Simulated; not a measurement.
## Electronic structure of CH$_{5}$FSi···H$_{2}$···HF in real space

```yaml
atoms:
  - { symbol: Si, position_ang: [-1.2942, -0.2683, -0.2699] }
  - { symbol: H, position_ang: [1.8867, -1.9320, 0.7317] }
  - { symbol: H, position_ang: [-1.1365, -1.7395, -0.3453] }
  - { symbol: H, position_ang: [-2.6900, 0.1185, -0.5849] }
  - { symbol: C, position_ang: [-0.0512, 0.6411, -1.2901] }
  - { symbol: H, position_ang: [0.4426, 0.7753, 1.8930] }
  - { symbol: F, position_ang: [-1.0658, 0.1333, 1.2908] }
  - { symbol: H, position_ang: [1.9743, -1.2893, 1.1030] }
  - { symbol: F, position_ang: [1.3177, 1.0751, 1.9940] }
  - { symbol: H, position_ang: [-0.1730, 0.3805, -2.3454] }
  - { symbol: H, position_ang: [-0.1765, 1.7216, -1.1895] }
  - { symbol: H, position_ang: [0.9660, 0.3837, -0.9874] }
```

The product side of a reaction path; geometry: PBE0-D4/def2-TZVP.

Level of theory: RKS PBE0-D4/def2-TZVPP.

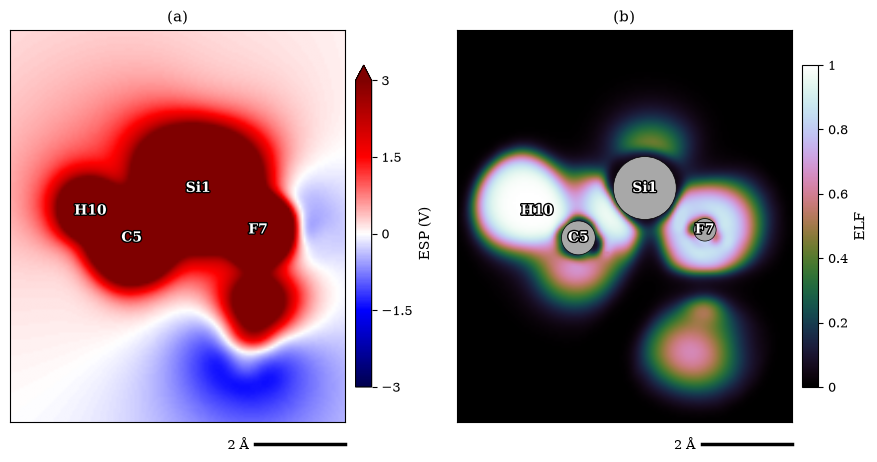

Figure 1. (a) molecular electrostatic potential; (b) electron localisation function on the plane of atoms Si1, C5 and H10. Grey discs cover the atomic cores in the ELF map.

> Describe what can be read from this map.

Atoms in the plane: Si, C, F and H. Si–F (1.63 Å): the ELF peaks at about 0.85 in the valence shell of F, 0.7 Å from its nucleus, and is about 0.50 at the midpoint. C–Si (1.85 Å): the ELF peaks at about 0.95 between the atoms, as expected for a covalent bond. C–H (1.09 Å): the ELF climbs to about 1 towards the hydrogen, as it does in any bond to H: a covalent bond by its length. The ELF also peaks beside F7, away from the bonds: lone-pair regions. Outside the dense part of the complex the potential is most negative (−1.4 V) near F9, which lies off the plane.

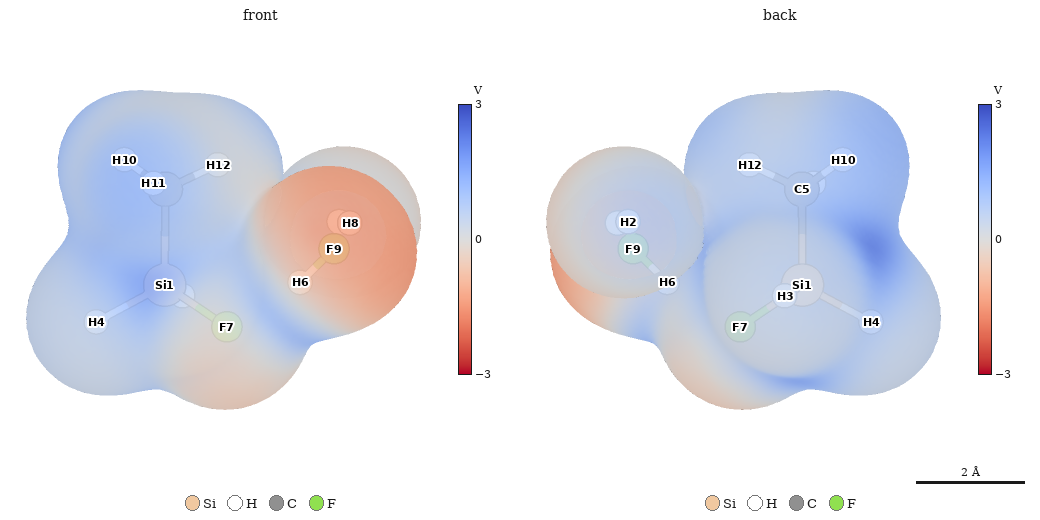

Figure 2. The molecular electrostatic potential painted on the density surface at 0.002 e/bohr³, seen from the front and from behind; red is negative and blue positive.

> Which sites attract a positive test charge, and which a negative one?

A positive charge is drawn to the negative regions and a negative charge to the positive ones. The most negative region (about −1.4 V) lies over F9, the most positive (about +2.0 V) over Si1.

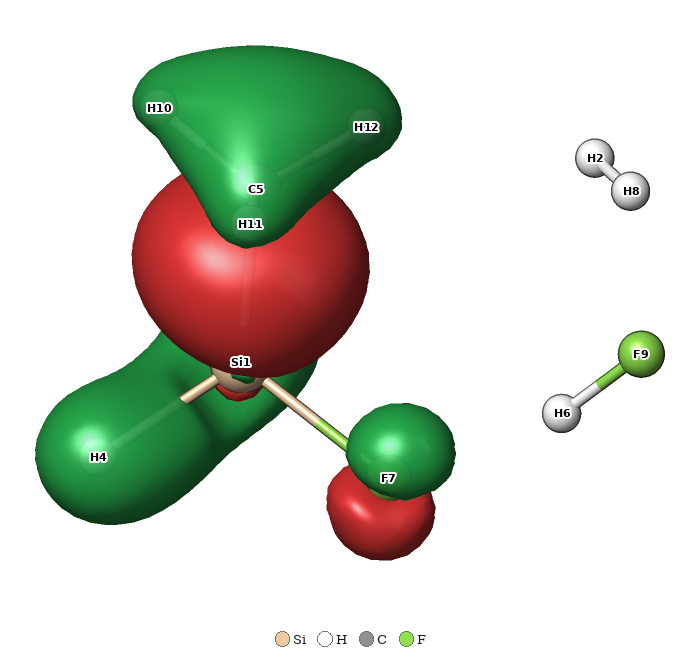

Figure 3. The HOMO at ±0.15 Å⁻³ᐟ² (green and red are the two phases), seen at a tilt.

> Where does this orbital lie, and at what energy?

By Hirshfeld shares it lies mainly on C5 (about 40 %), Si1 (about 25 %), H3 (about 5 %), H4 (about 5 %) and F7 (about 5 %). Its energy is −9.66 eV.

Run time: the PBE0-D4/def2-TZVPP run behind this (12 atoms in its input) took 2.4 s of wall time on 4 threads of Arm Neoverse V1. Launch command: `dft run in.yaml --threads 4 --pin off --events-out ev --progress --plain --max-ram 9574MiB`. The host was shared, so the time is rough. The program was a development build.
